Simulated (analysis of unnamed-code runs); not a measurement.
# Configuration coordinates: V_O in MgO

An O vacancy (V_O) in MgO (Fm3̄m), charge +1, in a supercell of 64 atoms. The excited state was held by fixing the occupations (ΔSCF, LDA). Points are runs on the straight line between the two relaxed structures, lines harmonic fits. The two panels have one scale, with a break between them.

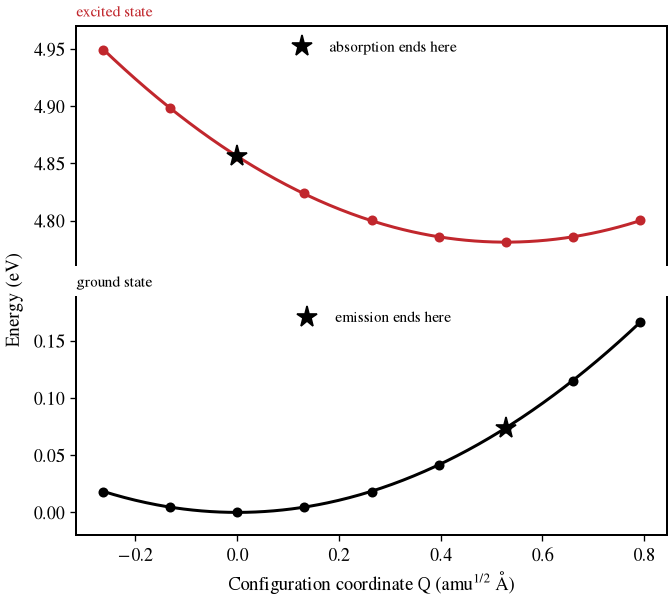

The two minima lie 0.53 amu¹ᐟ² Å apart, and the upper one is 4.78 eV higher. Absorption, straight up from the ground state's minimum, takes 4.86 eV and emission gives back 4.71 eV, so the Stokes shift is 0.15 eV. The zero-phonon line between the minima is at 4.78 eV. The curvatures amount to vibrations of 47 meV below and 47 meV above; with the relaxation energies of 0.07 and 0.08 eV this gives Huang–Rhys factors of 1.6 and 1.6. The diagram follows a single effective mode.

Unless a measurement is named, the values are calculated.

Measured cost of this study's runs, whether or not they are used above, all on 4 threads of Intel Xeon Platinum 8488C (Sapphire Rapids), shared host:

| run | level | formula | atoms | charge | k-mesh | cutoff | runs | wall time |
| --- | --- | --- | --- | --- | --- | --- | --- | --- |
| relaxation of atoms | LDA, spin-polarised | Mg32O31 | 63 | +1 | 1×1×1 | 420 eV | 1 | 18 s |
| SCF | LDA | MgO | 8 | 0 | 2×2×2 | 420 eV | 1 | 0.32 s |
| SCF and fields at the nuclei | LDA, spin-polarised | Mg32O31 | 63 | +1 | 1×1×1 | 420 eV | 1 | 9.4 s |
| SCF | LDA | Mg32O31 | 63 | 0 | 1×1×1 | 420 eV | 1 | 3.1 s |
| write-host-input (post-processing) | LDA | MgO | 2 | 0 | – | – | 1 | 0.33 s |
| SCF and bands | LDA | MgO | 8 | 0 | 2×2×2 | 420 eV | 1 | 1.3 s |
| place-levels (post-processing) | LDA | Mg32O31 | 63 | 0 | – | – | 1 | 0.16 s |
| SCF, from a saved state | LDA, spin-polarised | Mg32O31 | 63 | +1 | 1×1×1 | 420 eV | 20 | 2 to 8 s each |
| relaxation of atoms, from a saved state | LDA, spin-polarised | Mg32O31 | 63 | +1 | 1×1×1 | 420 eV | 1 | 18 s |

Each time is that of one step. Some steps read the files of earlier runs, which need not all be listed here.
